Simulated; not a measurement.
## TiSi16: molecular dynamics (part 3 of 3)

The same run, continued: TiSi16 (defect cell, 17 atoms in the cell); DFT PBE, scalar-relativistic, plane waves, PAW, PAW set soft_1, no spin polarisation; cutoff 420 eV, 2×2×2 k-mesh, Fermi–Dirac smearing of 0.05 eV. One setting was made poor on purpose. It belongs to a series of runs on one base structure; here: dynamics from the last frame of the run before.

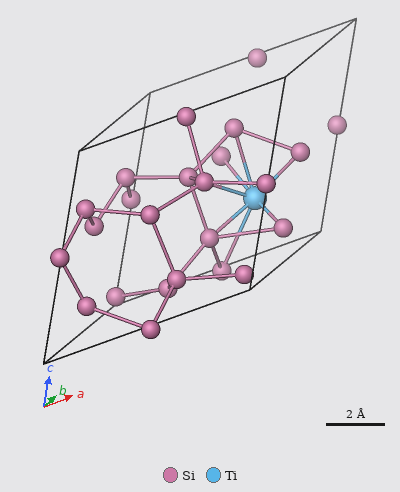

Figure 1. The geometry at step 127 of the log (ball-and-stick view of the cell of the calculation, seen slightly off an axis).

Trajectory as extended XYZ, continued
```
17
Lattice="0.0000 5.4300 5.4300 5.4300 0.0000 5.4300 5.4300 5.4300 0.0000" Properties=species:S:1:pos:R:3:forces:R:3 step=55 time_fs=110.0 energy=-12666.08387 temperature=1156.7
Si    0.8254   -0.3866   -0.0401   -1.0255  -0.5796   0.4577
Si    1.8056    1.5011    0.7794    0.3306   1.3771   0.3898
Si    3.3964    3.0413   -0.6226   -1.0606   0.1304   1.6144
Si    4.4213    3.9904    1.3124    0.5441   0.1078  -0.5585
Si    3.1145    0.1454    2.1638   -0.1752   1.5146   1.0276
Si    4.4261    1.1486    4.3248    0.6619  -0.0116  -0.9647
Si    5.8216    2.7736    2.8694   -3.4626  -0.6159   1.1685
Si    7.3153    4.2215    3.4822    0.4206   1.1901   1.9098
Si    0.2962    2.6242    2.4723   -1.1540  -1.5906  -1.6719
Si    2.0027    3.4205    3.6020    1.7996  -0.1962   2.1706
Si    2.7836    5.2979    2.4050    0.3249   0.1380  -0.4268
Si    4.1094    6.7188    3.6469    1.7609  -0.6252  -0.4524
Si    3.3204    2.5367    5.7564   -2.1836  -1.0270  -0.6404
Si    4.4620    4.3089    6.3780    1.2414  -0.8602  -0.1774
Si    5.7659    5.4908    4.9294    0.3640   1.0377  -0.3467
Si    6.6517    7.0267    6.7267    1.9437  -2.4103  -2.8028
Ti    5.7219    5.0234    8.3982   -0.3295   2.4196  -0.6970
17
Lattice="0.0000 5.4300 5.4300 5.4300 0.0000 5.4300 5.4300 5.4300 0.0000" Properties=species:S:1:pos:R:3:forces:R:3 step=73 time_fs=146.0 energy=-12665.75500 temperature=2204.0
Si    0.5839   -0.3945    0.1326    2.2575   2.1229  -2.6196
Si    1.7858    1.5777    1.0192   -0.6010  -1.6577   1.3616
Si    3.1089    2.9529   -0.2095   -0.9256  -0.4288  -2.2525
Si    4.4823    4.0173    1.2339   -1.2514  -0.8527   1.2933
Si    3.2988    0.1272    2.4855   -1.3942   0.6949  -0.4790
Si    4.2899    1.3499    4.2757    1.0747  -2.0375  -0.4156
Si    5.4191    2.6611    2.8539    1.9697   1.1369  -0.4996
Si    7.1011    4.3948    3.7377    0.4624  -1.9761   0.1066
Si    0.0292    2.6128    2.3295    1.8325  -2.0741   2.4829
Si    2.0730    3.5460    3.8585   -1.1362   0.6082  -0.3867
Si    2.9805    5.4781    2.2812   -1.3699  -2.8792  -1.7138
Si    3.9874    6.5292    3.7453    2.8519   3.8828   3.2009
Si    3.2222    2.5819    5.7808    0.1146   1.4777  -0.3361
Si    4.7346    4.1593    6.4698   -1.5947   1.3772  -1.8949
Si    5.8347    5.7448    5.0689   -1.3882  -0.8154  -1.1995
Si    6.9504    6.8891    6.5553   -0.7848   1.1364   1.9785
Ti    5.9080    5.3056    8.1863   -0.1180   0.2845   1.3723
17
Lattice="0.0000 5.4300 5.4300 5.4300 0.0000 5.4300 5.4300 5.4300 0.0000" Properties=species:S:1:pos:R:3:forces:R:3 step=91 time_fs=182.0 energy=-12663.84624 temperature=2063.5
Si    0.7416   -0.2844    0.1922   -1.1607  -2.1627  -2.1200
Si    1.4076    1.1972    1.6133    1.2764   2.4985  -0.9214
Si    3.0698    2.8537   -0.2683   -1.9016  -0.1398  -0.0340
Si    4.3811    3.8678    1.3199    2.9947  -1.3014  -3.5785
Si    3.1287    0.0701    2.4116    1.9809   0.3327  -0.4659
Si    4.5108    1.0848    4.1665   -1.7352  -0.4579   2.9802
Si    5.3109    2.6512    2.8445    3.2575   0.6607  -0.0452
Si    7.1516    4.3074    3.5676   -1.5959  -2.2540   2.2319
Si   -0.0230    2.7361    2.4136    1.1267   1.0147   0.8829
Si    1.9938    3.5716    4.0057   -2.1201   1.9225  -1.4323
Si    2.9621    5.1543    1.9928   -3.4646   3.9152   3.3045
Si    4.1475    6.8522    3.7394   -1.9693  -0.4495  -1.2866
Si    3.5737    2.7626    5.3634   -1.5100  -1.8670   0.3655
Si    4.6764    4.3867    6.3025   -0.5257   0.1392   1.1491
Si    5.6580    5.7260    4.8350    2.6515   0.0268  -0.1474
Si    6.9572    7.0361    6.3587    0.5550   0.2703   0.4139
Ti    5.8577    5.5201    8.1533    2.1394  -2.1470  -1.2977
17
Lattice="0.0000 5.4300 5.4300 5.4300 0.0000 5.4300 5.4300 5.4300 0.0000" Properties=species:S:1:pos:R:3:forces:R:3 step=109 time_fs=218.0 energy=-12664.81693 temperature=3245.7
Si    0.8870   -0.3172    0.0775   -0.0012   0.7506   1.0207
Si    1.5014    1.4703    1.5200    1.6140   0.5441  -1.3776
Si    2.8292    2.9118   -0.3788    0.7171  -2.0800   1.6216
Si    4.6396    3.7614    0.9243   -1.9174   1.1796  -0.6949
Si    3.5629    0.4837    2.2730   -3.1891   0.6184   1.3275
Si    4.6828    0.8856    4.5000   -0.9754   0.9522  -0.9302
Si    5.6266    2.6569    2.5678   -0.1084  -0.7438   1.4856
Si    7.2643    4.0665    3.4435   -0.2091   1.9828  -0.3551
Si    0.0764    2.8750    2.7085   -0.9623  -0.9831  -0.2726
Si    1.7800    3.7546    3.9765    1.4492  -0.1154  -0.8031
Si    2.7199    5.5798    2.1860    2.2218  -2.3451  -1.2764
Si    3.9086    6.5564    3.7017    2.1497   2.1599   2.1057
Si    3.4945    2.7126    5.3212   -0.5098   0.1828  -0.0719
Si    4.5893    4.5800    6.2742   -1.9358  -3.3775  -1.3144
Si    5.9356    5.6174    4.8675    0.8612   1.0672  -1.1642
Si    7.0094    7.2523    6.3826    0.1642  -0.5190  -1.1664
Ti    5.8796    5.4681    7.9166    0.6305   0.7271   1.8716
17
Lattice="0.0000 5.4300 5.4300 5.4300 0.0000 5.4300 5.4300 5.4300 0.0000" Properties=species:S:1:pos:R:3:forces:R:3 step=127 time_fs=254.0 energy=-12665.67255 temperature=1565.2
Si    1.0823   -0.1051    0.2741   -0.9491  -1.0856  -0.3916
Si    1.8532    1.6771    1.5147   -2.4074  -0.4693   2.3610
Si    2.5801    2.7679   -0.1580    0.7714   1.9886  -1.9768
Si    4.3334    3.9364    0.8939    0.8454   0.8326   0.6829
Si    3.6139    0.6999    2.4977   -1.3056  -1.0057  -0.4662
Si    4.6305    0.8087    4.5805    0.1092  -0.0544   0.8944
Si    5.5716    2.6783    2.6754   -1.1166  -0.3857  -1.4023
Si    6.9574    4.1331    3.6400    1.2856   0.9682   0.1857
Si   -0.0294    2.6895    2.9014    0.9500   0.6699  -1.2842
Si    1.7493    3.8963    3.9448    0.2852   0.3162  -0.3071
Si    2.9553    5.3281    2.2400   -0.0597   0.5957   0.3959
Si    3.8217    6.7690    4.0166    1.0934  -1.2936  -1.0963
Si    3.2724    2.5666    5.1221    2.4192   1.7052  -0.6148
Si    4.6187    4.2307    6.3707   -1.1522  -1.1318   0.5959
Si    5.7655    5.6313    4.9059   -0.1100   1.3335   0.9298
Si    7.0561    7.3316    6.2903   -2.5795  -2.3057   1.7837
Ti    5.8567    5.6174    7.9472    1.9348  -0.6831  -0.2887
17
Lattice="0.0000 5.4300 5.4300 5.4300 0.0000 5.4300 5.4300 5.4300 0.0000" Properties=species:S:1:pos:R:3:forces:R:3 step=145 time_fs=290.0 energy=-12664.54457 temperature=1396.6
Si    1.0681   -0.3132    0.6093    0.0181   0.1790  -0.3204
Si    1.5684    1.9515    1.8619    3.2845  -1.6464  -4.2563
Si    2.6336    2.8952   -0.3283   -0.0495  -0.5492   1.2359
Si    4.3973    3.8864    0.9533   -0.4522   0.6739   0.2530
Si    3.2809    0.6531    2.6333    0.3235  -1.9699   0.4984
Si    4.5544    0.5078    4.7550   -0.3425   0.7649   0.1706
Si    5.2616    2.4923    2.6570   -0.2513   0.9038   1.3202
Si    7.0093    4.2450    3.5580   -0.8134   1.1590  -0.3359
Si    0.0515    2.7254    2.9970   -3.5644   1.3101   1.8462
Si    1.8086    3.7366    4.0613    0.5053   1.2217   0.1309
Si    3.0528    5.4803    2.2128   -1.2219  -1.2132  -1.2659
Si    3.8085    6.6548    3.8830   -1.1300   2.5232   0.1687
Si    3.6342    2.7498    5.1016   -1.0776  -2.2485  -1.0094
Si    4.5565    4.0459    6.5499    0.3878   1.9743   1.3374
Si    5.3970    5.6858    4.8931    3.7213  -1.6743   2.3280
Si    6.8872    7.2949    6.5971    1.0631  -0.9042  -1.5211
Ti    5.8647    5.4640    8.0924   -0.4020  -0.5038  -0.5813
17
Lattice="0.0000 5.4300 5.4300 5.4300 0.0000 5.4300 5.4300 5.4300 0.0000" Properties=species:S:1:pos:R:3:forces:R:3 step=164 time_fs=328.0 energy=-12665.60868 temperature=2539.5
Si    1.2247   -0.1001    0.5838    0.8157  -1.9096   0.5584
Si    1.5658    1.9331    1.5586    0.8332  -0.2184   0.6767
Si    2.7128    2.9596   -0.2149   -0.3612   0.8059   0.0412
Si    4.4560    3.8944    1.1392   -0.5606   1.3931  -0.4296
Si    3.4989    0.3888    2.5953   -2.8141   0.0870   0.2331
Si    4.9172    0.3237    4.7132   -2.0640   0.8601  -0.1943
Si    5.4837    2.5829    2.7733   -0.2010   0.1730   1.0554
Si    6.9324    4.4061    3.6575    0.2454   0.0976   0.5163
Si   -0.0169    2.8088    3.1481    1.2705  -0.2000  -0.8035
Si    1.8223    3.7975    4.1773    0.5721   0.8731   0.0151
Si    2.9466    5.6105    2.1667    0.4426  -1.3511   0.1933
Si    3.8030    6.8764    3.8723    0.5752  -1.5232   1.5456
Si    3.7282    2.4554    4.7457    0.3308  -0.1872   0.2947
Si    4.2066    3.6958    6.7837   -0.3099   0.9673  -1.0570
Si    5.4999    5.5134    5.3755   -0.5833  -0.0750  -1.2666
Si    6.8782    7.0763    6.5681    0.6530   0.3960  -1.3362
Ti    5.7833    5.2830    7.9485    1.1631  -0.1935  -0.0435
17
Lattice="0.0000 5.4300 5.4300 5.4300 0.0000 5.4300 5.4300 5.4300 0.0000" Properties=species:S:1:pos:R:3:forces:R:3 step=182 time_fs=364.0 energy=-12663.68063 temperature=1567.8
Si    1.1525   -0.2003    0.5456    1.1874  -0.8543   1.2355
Si    1.6984    1.6066    1.6845   -0.1764   2.3496  -1.0611
Si    2.6994    2.8789   -0.0573    1.0862   0.6539   0.7652
Si    4.6526    4.2433    1.2700   -2.0852  -1.0773  -0.2123
Si    3.2075    0.2566    2.4330    0.6480  -1.9075   1.8111
Si    5.0051    0.5044    4.6185   -0.9651  -1.0167   1.8338
Si    5.9083    2.9644    2.8303   -2.1732  -1.7340  -0.7728
Si    7.0726    4.4636    3.9310    1.5366   0.8201   0.3752
Si    0.2004    2.5892    3.0129   -1.4699   1.4045   0.4122
Si    1.8481    4.2240    4.1064    0.3896  -2.1176  -0.4178
Si    2.7401    5.3608    2.2932    2.3404   0.0855   0.6605
Si    3.8275    6.6269    4.1481   -1.3463   1.8004  -2.2584
Si    3.8342    2.2476    4.6231   -2.1066   3.6237   0.2153
Si    4.3160    3.9197    6.3693    0.3377  -0.4158   0.7451
Si    5.4407    5.6275    5.1159    2.4545  -0.9030   2.5914
Si    6.9819    6.9913    6.6795    0.0065   0.9286  -1.6755
Ti    5.6552    5.3963    8.0339    0.3413  -1.6335  -4.2468
17
Lattice="0.0000 5.4300 5.4300 5.4300 0.0000 5.4300 5.4300 5.4300 0.0000" Properties=species:S:1:pos:R:3:forces:R:3 step=200 time_fs=400.0 energy=-12663.11662 temperature=1780.7
Si    1.1329   -0.3794    0.3473    0.2628  -0.6143  -0.2669
Si    1.7946    1.3912    1.5516   -1.3632   1.1929   1.5961
Si    2.8095    2.8088    0.1749    1.2587   1.8181  -1.8293
Si    4.4834    4.5099    1.2139    0.3547  -2.7487  -0.3601
Si    3.2383   -0.0942    2.5667   -1.4686   0.8986   0.9272
Si    4.7137    0.7191    4.8119   -0.6292  -0.1761  -1.0818
Si    5.6473    3.0864    2.9544   -0.0587   0.0800  -0.4340
Si    7.1739    4.7230    4.1491    1.7564  -4.3785  -1.1768
Si   -0.0606    2.8155    2.8809    0.7402  -0.9070  -0.4110
Si    2.2322    4.1326    4.0094   -3.8088   2.9408  -2.5195
Si    2.7476    5.4792    2.1150   -1.3068   1.4374   0.7565
Si    3.6979    6.7696    3.8209    1.3567   0.6789   1.1705
Si    3.5514    2.7383    4.6543    3.6093  -2.9915   1.7954
Si    4.3568    4.2161    6.3083   -0.1979  -1.3953  -1.5337
Si    5.7898    5.8827    5.1462   -3.8666   2.1765   1.3368
Si    7.2127    7.3200    6.2373   -0.4177   0.4894   1.3256
Ti    5.5260    5.2401    7.9916    3.7786   1.4987   0.7050
```

The run was set up as follows.

The input
```yaml
crystal:
  lattice:
    - [0.0, 5.43, 5.43]
    - [5.43, 0.0, 5.43]
    - [5.43, 5.43, 0.0]
  atoms:
    - { symbol: Si, position: [-0.03638186, 0.08390786, -0.0401731] }
    - { symbol: Si, position: [0.04488444, 0.11179292, 0.2382009] }
    - { symbol: Si, position: [-0.05468351, -0.04112828, 0.55940333] }
    - { symbol: Si, position: [0.12597698, 0.14626407, 0.58183717] }
    - { symbol: Si, position: [-0.02458622, 0.4585425, 0.04439389] }
    - { symbol: Si, position: [0.09701192, 0.66585993, 0.09366577] }
    - { symbol: Si, position: [-0.04911085, 0.52701525, 0.49029217] }
    - { symbol: Si, position: [0.06567856, 0.57431555, 0.68268801] }
    - { symbol: Si, position: [0.44131274, -0.0534473, 0.14376198] }
    - { symbol: Si, position: [0.57071863, 0.23587053, 0.1540452] }
    - { symbol: Si, position: [0.47656532, 0.03074628, 0.50799488] }
    - { symbol: Si, position: [0.56918033, 0.07719374, 0.71888469] }
    - { symbol: Si, position: [0.46412456, 0.622517, -0.01729882] }
    - { symbol: Si, position: [0.5970811, 0.53341278, 0.22496597] }
    - { symbol: Si, position: [0.43586928, 0.47452259, 0.56669493] }
    - { symbol: Si, position: [0.56610774, 0.66378682, 0.64112715] }
    - { symbol: Ti, position: [0.72744313, 0.83590549, 0.25445592] }
basis:
  ecutwfc: 420.0
kpoints:
  mp_grid: { grid: [2, 2, 2] }
hamiltonian:
  xc: pbe
  pseudopotentials: { kind: paw, paw: { folder: soft_1 } }
scf:
  occupations: { method: fermi_dirac, width: 0.05 }
  lower_state_search: "off"
  convergence: { dr2_threshold: 0.001 }
  max_iter: 59
md:
  timestep: 2
  n_steps: 200
  ensemble: nvt_langevin
  temperature: 2100.0
  initial_velocities: maxwell_boltzmann
  seed: 511418
  friction: 0.05
```

Command:
```bash
dft run input.yaml --threads 1 --pin off --max-ram 3072MiB --backend cpu --events-out ev --progress --plain --runs-dir out
```

Key numbers

```csv
quantity,value
outcome,finished
mean temperature over the second half,2025 K
trajectory,"200 steps, 400 fs"
ensemble,nvt_langevin
temperature in the input,2100.0 K
time step,2 fs
electrons treated,76
potential energy (free energy of the electrons) (last step),−12663.1166 eV
Fermi energy (last step),7.333 eV
largest force (length of the vector) (last step),5.432 eV/Å
hardware,"1 thread of Intel Xeon (Sapphire Rapids), 64 GiB of memory available, shared host"
wall time,12 min
peak memory,0.71 GiB
```

Remarks

The program warns: the SCF threshold is loose for the printed forces. A deliberately poor setting: loose scf. The k-point mesh may be coarse for a cell of this size, so the results may not be converged. So short a trajectory is not equilibrated. The logged temperature at the start can lie below the typed one, since it is counted over all degrees of freedom.
